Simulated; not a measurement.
**NiGe3: energy against volume**

This session on NiGe3 sets out to follow energy and moments against volume.

Computed with an electronic-structure code (DFT PBEsol, scalar-relativistic, plane waves, PAW, unless a step's input says otherwise).

**1. Starting point**

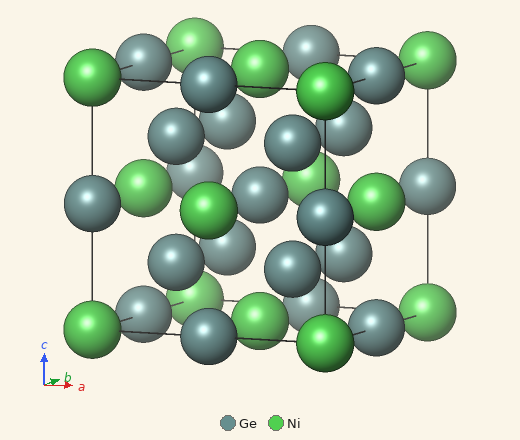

Start, viewed slightly off an axis; germanium teal, nickel green. Atoms on the faces are drawn again on the opposite ones. The cell drawn here is the conventional one.

Coordinates:

```
CELL_PARAMETERS angstrom
0.00000 3.15303 3.15303
3.15303 0.00000 3.15303
3.15303 3.15303 0.00000
ATOMIC_POSITIONS crystal
Ge 0.25000 0.25000 0.25000
Ge 0.75000 0.75000 0.75000
Ge 0.50000 0.50000 0.50000
Ni 0.00000 0.00000 0.00000
```

This cell was relaxed beforehand with the same method: volume 15.67 Å³/atom, gap on the mesh none (metal).

This is a hypothetical structure, made by putting the elements on a prototype's sites.

**2. V/V0 = 1.06, start: large parallel starting moments**

Contents of input.yaml:

```yaml
crystal:
  lattice:
    - [0.0, 3.2148708628, 3.2148708628]
    - [3.2148708628, 0.0, 3.2148708628]
    - [3.2148708628, 3.2148708628, 0.0]
  atoms:
    - { symbol: Ge, position: [0.25, 0.25, 0.25] }
    - { symbol: Ge, position: [0.75, 0.75, 0.75] }
    - { symbol: Ge, position: [0.5, 0.5, 0.5] }
    - { symbol: Ni, position: [0.0, 0.0, 0.0], spin: 2.5 }
basis:
  ecutwfc: 420
kpoints:
  mp_grid: { grid: [12, 12, 12] }
hamiltonian:
  xc: pbesol
scf:
  occupations: { method: gaussian, width: 0.1 }
  lower_state_search: "off"
output:
  forces: true
  stress: true
  eigenvalues: true
  populations: true
magnetization:
  spin_polarized: true
```

On the command line:

```sh
$ dft run input.yaml --threads 1 --pin off --max-ram 2560MiB --backend cpu --events-out ev --progress --plain --runs-dir out
```

What it wrote, cut to the lines that bear on the results:

```text
Warning: RAYON_NUM_THREADS=1 ignored (pool sized by the plan → 1); use --threads N
[...]
Pseudopotentials: kind: paw
Pseudopotential: Ge, paw, valence charge 14, recommended cutoff 420 eV (normal), Ge.paw
Pseudopotential: Ni, paw, valence charge 18, recommended cutoff 420 eV (normal), Ni.paw
Functional definition: PBEsol
[...]
Crystal: 4 atoms, lattice volume = 66.454 Å³
Basis set: ecut = 420 eV, 1291 PW (Γ), exchange–correlation on 64×64×64 points (8 copies of the dense FFT grid, shifted against one another)
Bands: 38, of which v1, the nominal top of the filled ones, is band 30 counted from 1 (29 counted from 0)
Symmetry: 48 space group operations
Space group: Fm-3m (ITA 225), of the structure as read, at distance tolerance 4.1e-5 Å
Magnetic group: BNS 225.116 (UNI 1618), of the structure as read, at distance tolerance 4.1e-5 Å
k-points: 72 of 1728
[...]
Starting moments: Σ|m| = 2.5 μB on 1 of 4 sites
[...]
SCF iter   1: F=—  HF=-18565.014167 eV  |F-HF|=—  |Δ(HF+E_count)|=         —  Δρ=1.91e-1 (↑4.72e-2 ↓1.91e-1)  dr2=1.34e1  dr2_m=8.49e0  M=0.271 μB ∫|m|=0.391 μB  β_m=0.30  ethr=3.10e-3  ⟨swp⟩=5.3  Hψ=18217  notcnv=0
[...]
spin=Collinear: Kerker preconditioning applied to the charge; magnetization (m = ρ↑ − ρ↓) channel mixes plain (no charge-response kernel on spin).
[...]
spin-set hold released at iteration 9 (site moments contracting): the magnetisation degrees of freedom join the quasi-Newton model from the next iteration; the mixer history was flushed
[...]
SCF iter  20: F=-18564.409683 eV  HF=-18564.409683 eV  |F-HF|=3.27e-11  |Δ(HF+E_count)|=  2.36e-10  Δρ=1.81e-7 (↑6.90e-8 ↓1.81e-7)  dr2=2.32e-11  dr2_m=6.11e-12  M=0.000 μB ∫|m|=0.000 μB  ethr=2.11e-12  ⟨swp⟩=1.0  Hψ=12423  notcnv=0
WARN: the starting moments were not kept: the SCF closed with an absolute magnetisation of 3.2e-6 μB, where they sum to 2.5 μB in size (1 site). That is at most 0.1 of that sum. Measured as dr2_m measures the in/out step, that magnetisation stands 1.3e-11 eV from none, at or under the [...]
SCF converged after 20 iterations
Magnetization: 0.0000 μB (30.0000 up, 30.0000 down)
Absolute magnetization: 0.0000 μB (∫|ρ↑−ρ↓|, with the PAW one-centre terms)
Spin contamination: 0.0000 ħ² per cell (⟨S²⟩ above its minimum at these occupations)
Per-site moments (μB) at R_I (Å): [(-1.7939531693861577e-7, 1.1484659327918687), (-1.793953170651109e-7, 1.1484659327918687), (1.1660423332354085e-7, 1.1484659327918687), (2.1083612626558774e-6, 1.1484659327918687)]
Free energy (F): -18564.409683 eV
[...]
E sigma→0 (E₀):  -18564.403872 eV
Entropy (-TS):   -0.011621 eV (-2.905 meV/atom)
Fermi energy:    12.380048 eV
[...]
--- Forces (eV/Å), atoms counted from 1 ---
  atom   1  Ge    -0.00000000     0.00000000     0.00000000
  atom   2  Ge    -0.00000000     0.00000000    -0.00000000
  atom   3  Ge     0.00000000    -0.00000000    -0.00000000
  atom   4  Ni    -0.00000000     0.00000000    -0.00000000
[...]
--- Stress (GPa, compression-positive) ---
       -5.088939      -0.000000       0.000000
       -0.000000      -5.088939       0.000000
       -0.000000      -0.000000      -5.088939
  P = ⅓ Tr σ = -5.0889 GPa (-50.889 kbar)
--- Band table (eV; the first three rows and the last of 144) ---
[...]
--- Löwdin populations: 4 sites ---
  site symbol       q [e]    m [muB]
     0     Ge     14.1175    -0.0000
     1     Ge     14.1175    -0.0000
     2     Ge     14.0196     0.0000
     3     Ni     17.4843     0.0000
  spilling = 0.004352 (of n_electrons = 60.000000)
```

It took 20 s on 1 thread of Intel Xeon 6975P-C (Granite Rapids), shared host; peak memory 0.56 GiB.

Read-out: -4641.1010 eV/atom at zero smearing, pressure -5.09 GPa and no gap on the mesh. The moments have vanished. The log warns that the starting moments were lost.

**3. V/V0 = 1.12, start: large parallel starting moments**

input.yaml: that of step 2 with these lines changed.

```diff
@@ -2,5 +2,5 @@
   lattice:
-    - [0.0, 3.2148708628, 3.2148708628]
-    - [3.2148708628, 0.0, 3.2148708628]
-    - [3.2148708628, 3.2148708628, 0.0]
+    - [0.0, 3.2744190003, 3.2744190003]
+    - [3.2744190003, 0.0, 3.2744190003]
+    - [3.2744190003, 3.2744190003, 0.0]
   atoms:
```

On the command line:

```sh
$ dft run input.yaml --threads 1 --pin off --max-ram 2560MiB --backend cpu --events-out ev --progress --plain --runs-dir out
```

What it wrote, cut to the lines that bear on the results:

```text
Warning: RAYON_NUM_THREADS=1 ignored (pool sized by the plan → 1); use --threads N
[...]
[... 4 set-up lines as earlier in the session ...]
[...]
Crystal: 4 atoms, lattice volume = 70.215 Å³
Basis set: ecut = 420 eV, 1363 PW (Γ), exchange–correlation on 64×64×64 points (8 copies of the dense FFT grid, shifted against one another)
Bands: 38, of which v1, the nominal top of the filled ones, is band 30 counted from 1 (29 counted from 0)
[... 2 set-up lines as earlier in the session ...]
Magnetic group: BNS 225.116 (UNI 1618), of the structure as read, at distance tolerance 4.1e-5 Å
k-points: 72 of 1728
[...]
Starting moments: Σ|m| = 2.5 μB on 1 of 4 sites
[...]
WARN: the starting moments were not kept: the SCF closed with an absolute magnetisation of 9.9e-6 μB, where they sum to 2.5 μB in size (1 site). That is at most 0.1 of that sum. Measured as dr2_m measures the in/out step, that magnetisation stands 1.0e-10 eV from none, at or under the [...]
Per-site moments (μB) at R_I (Å): [(-3.5743528535763144e-7, 1.1697386402188763), (-3.5743528525192967e-7, 1.1697386402188763), (7.79089994286259e-7, 1.1697386402188763), (5.605943480385483e-6, 1.1697386402188763)]
Free energy (F): -18564.244755 eV
[...]
E sigma→0 (E₀):  -18564.239705 eV
Entropy (-TS):   -0.010100 eV (-2.525 meV/atom)
Fermi energy:    11.484525 eV
[...]
--- Forces (eV/Å), atoms counted from 1 ---
  atom   1  Ge     0.00000000     0.00000000    -0.00000000
  atom   2  Ge    -0.00000000    -0.00000000     0.00000000
  atom   3  Ge     0.00000000     0.00000000    -0.00000000
  atom   4  Ni    -0.00000000    -0.00000000    -0.00000000
[...]
--- Stress (GPa, compression-positive) ---
       -8.760182       0.000000      -0.000000
       -0.000000      -8.760182      -0.000000
       -0.000000       0.000000      -8.760182
  P = ⅓ Tr σ = -8.7602 GPa (-87.602 kbar)
--- Band table (eV; the first three rows and the last of 144) ---
[...]
--- Löwdin populations: 4 sites ---
  site symbol       q [e]    m [muB]
     0     Ge     14.1195    -0.0000
     1     Ge     14.1195    -0.0000
     2     Ge     14.0210     0.0000
     3     Ni     17.4894     0.0000
  spilling = 0.004176 (of n_electrons = 60.000000)
```

Run time: 21 s. Hardware: 1 thread of Intel Xeon 6975P-C (Granite Rapids), shared host; peak memory 0.56 GiB.

Read-out: -4641.0599 eV/atom at zero smearing, pressure -8.76 GPa and no gap on the mesh. The moments have vanished. The log warns that the starting moments were lost.

**4. V/V0 = 1.2, start: large parallel starting moments**

input.yaml: that of step 3 with these lines changed.

```diff
@@ -2,5 +2,5 @@
   lattice:
-    - [0.0, 3.2744190003, 3.2744190003]
-    - [3.2744190003, 0.0, 3.2744190003]
-    - [3.2744190003, 3.2744190003, 0.0]
+    - [0.0, 3.3505954378, 3.3505954378]
+    - [3.3505954378, 0.0, 3.3505954378]
+    - [3.3505954378, 3.3505954378, 0.0]
   atoms:
```

On the command line:

```sh
$ dft run input.yaml --threads 1 --pin off --max-ram 2560MiB --backend cpu --events-out ev --progress --plain --runs-dir out
```

What it wrote, cut to the lines that bear on the results:

```text
Warning: RAYON_NUM_THREADS=1 ignored (pool sized by the plan → 1); use --threads N
[...]
[... 4 set-up lines as earlier in the session ...]
[...]
Crystal: 4 atoms, lattice volume = 75.231 Å³
Basis set: ecut = 420 eV, 1459 PW (Γ), exchange–correlation on 64×64×64 points (8 copies of the dense FFT grid, shifted against one another)
Bands: 38, of which v1, the nominal top of the filled ones, is band 30 counted from 1 (29 counted from 0)
[... 1 set-up line as earlier in the session ...]
Space group: Fm-3m (ITA 225), of the structure as read, at distance tolerance 4.2e-5 Å
Magnetic group: BNS 225.116 (UNI 1618), of the structure as read, at distance tolerance 4.2e-5 Å
k-points: 72 of 1728
[...]
Starting moments: Σ|m| = 2.5 μB on 1 of 4 sites
[...]
WARN: the starting moments were not kept: the SCF closed with an absolute magnetisation of 5.4e-6 μB, where they sum to 2.5 μB in size (1 site). That is at most 0.1 of that sum. Measured as dr2_m measures the in/out step, that magnetisation stands 4.7e-12 eV from none, at or under the [...]
Per-site moments (μB) at R_I (Å): [(1.954730389315533e-7, 1.1969515663623551), (1.9547303910538038e-7, 1.1969515663623551), (-8.387751829934608e-7, 1.1969515663623551), (8.833391432358528e-8, 1.1969515663623551)]
Free energy (F): -18563.914314 eV
[...]
E sigma→0 (E₀):  -18563.910373 eV
Entropy (-TS):   -0.007883 eV (-1.971 meV/atom)
Fermi energy:    10.424503 eV
[...]
--- Forces (eV/Å), atoms counted from 1 ---
  atom   1  Ge     0.00000000    -0.00000000    -0.00000000
  atom   2  Ge     0.00000000    -0.00000000    -0.00000000
  atom   3  Ge     0.00000000    -0.00000000    -0.00000000
  atom   4  Ni    -0.00000000     0.00000000    -0.00000000
[...]
--- Stress (GPa, compression-positive) ---
      -12.104085      -0.000000      -0.000000
        0.000000     -12.104085       0.000000
       -0.000000       0.000000     -12.104085
  P = ⅓ Tr σ = -12.1041 GPa (-121.041 kbar)
--- Band table (eV; the first three rows and the last of 144) ---
[...]
--- Löwdin populations: 4 sites ---
  site symbol       q [e]    m [muB]
     0     Ge     14.1210     0.0000
     1     Ge     14.1210     0.0000
     2     Ge     14.0238    -0.0000
     3     Ni     17.4960     0.0000
  spilling = 0.003970 (of n_electrons = 60.000000)
```

Wall time 23 s (1 thread of Intel Xeon 6975P-C (Granite Rapids), shared host); peak memory 0.58 GiB.

Result: -4640.9776 eV/atom at zero smearing, pressure -12.10 GPa and no gap on the mesh. The moments have vanished. The log warns that the starting moments were lost.

**5. V/V0 = 1.3, start: large parallel starting moments**

input.yaml: that of step 4 with these lines changed.

```diff
@@ -2,5 +2,5 @@
   lattice:
-    - [0.0, 3.3505954378, 3.3505954378]
-    - [3.3505954378, 0.0, 3.3505954378]
-    - [3.3505954378, 3.3505954378, 0.0]
+    - [0.0, 3.441195621, 3.441195621]
+    - [3.441195621, 0.0, 3.441195621]
+    - [3.441195621, 3.441195621, 0.0]
   atoms:
```

On the command line:

```sh
$ dft run input.yaml --threads 1 --pin off --max-ram 2560MiB --backend cpu --events-out ev --progress --plain --runs-dir out
```

What it wrote, cut to the lines that bear on the results:

```text
Warning: RAYON_NUM_THREADS=1 ignored (pool sized by the plan → 1); use --threads N
[...]
[... 4 set-up lines as earlier in the session ...]
[...]
Crystal: 4 atoms, lattice volume = 81.500 Å³
Basis set: ecut = 420 eV, 1639 PW (Γ), exchange–correlation on 72×72×72 points (8 copies of the dense FFT grid, shifted against one another)
Bands: 38, of which v1, the nominal top of the filled ones, is band 30 counted from 1 (29 counted from 0)
[... 1 set-up line as earlier in the session ...]
Space group: Fm-3m (ITA 225), of the structure as read, at distance tolerance 4.3e-5 Å
Magnetic group: BNS 225.116 (UNI 1618), of the structure as read, at distance tolerance 4.3e-5 Å
k-points: 72 of 1728
[...]
Starting moments: Σ|m| = 2.5 μB on 1 of 4 sites
[...]
WARN: the starting moments were not kept: the SCF closed with an absolute magnetisation of 1.2e-5 μB, where they sum to 2.5 μB in size (1 site). That is at most 0.1 of that sum. Measured as dr2_m measures the in/out step, that magnetisation stands 1.5e-10 eV from none, at or under the [...]
Per-site moments (μB) at R_I (Å): [(7.743730728253798e-7, 1.229317166210829), (7.743730724851461e-7, 1.2293171662108289), (-1.5695752413732828e-7, 1.2293171662108289), (-6.19774127536802e-6, 1.2293171662108289)]
Free energy (F): -18563.386755 eV
[...]
E sigma→0 (E₀):  -18563.383647 eV
Entropy (-TS):   -0.006217 eV (-1.554 meV/atom)
Fermi energy:    9.276906 eV
[...]
--- Forces (eV/Å), atoms counted from 1 ---
  atom   1  Ge    -0.00000000     0.00000000    -0.00000000
  atom   2  Ge    -0.00000000     0.00000000     0.00000000
  atom   3  Ge     0.00000000    -0.00000000    -0.00000000
  atom   4  Ni    -0.00000000     0.00000000     0.00000000
[...]
--- Stress (GPa, compression-positive) ---
      -14.609171      -0.000000      -0.000000
       -0.000000     -14.609171       0.000000
        0.000000      -0.000000     -14.609171
  P = ⅓ Tr σ = -14.6092 GPa (-146.092 kbar)
--- Band table (eV; the first three rows and the last of 144) ---
[...]
--- Löwdin populations: 4 sites ---
  site symbol       q [e]    m [muB]
     0     Ge     14.1213     0.0000
     1     Ge     14.1213     0.0000
     2     Ge     14.0289    -0.0000
     3     Ni     17.5039    -0.0000
  spilling = 0.003742 (of n_electrons = 60.000000)
```

It took 27 s on 1 thread of Intel Xeon 6975P-C (Granite Rapids), shared host; peak memory 0.6 GiB.

Result: -4640.8459 eV/atom at zero smearing, pressure -14.61 GPa and no gap on the mesh. The moments have vanished. The log warns that the starting moments were lost.

**6. The sweep of the volume side by side**

The cell is scaled evenly at fixed fractional positions; V0 is the volume of the base cell. Start: large parallel starting moments.

| V/V0 | energy above the lowest (meV/atom) | pressure (GPa) |
| --- | --- | --- |
| 1.06 | 0.00 | -5.1 |
| 1.12 | 41.0 | -8.8 |
| 1.20 | 123 | -12.1 |
| 1.30 | 255 | -14.6 |

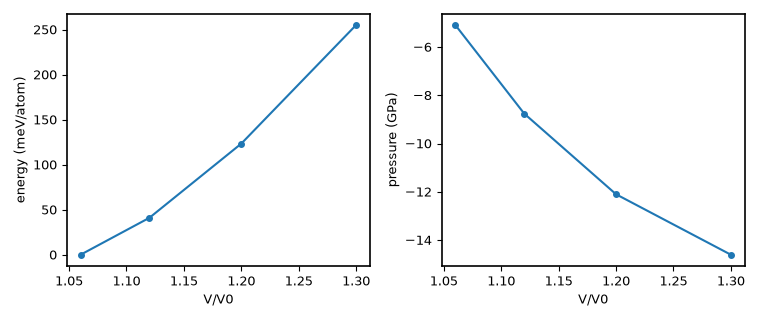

Energy above the lowest point and pressure against volume.

**7. Results**

| quantity | value |
| --- | --- |
| lowest point, start “large parallel starting moments” | V/V0 = 1.06 |

In words: For the start “large parallel starting moments” the lowest point lies at V/V0 = 1.06, the smallest volume tried; all points are expanded cells, and the minimum lies below them. From this start no run keeps a moment; that shows where this start leads, and other orders were not tried at these volumes.
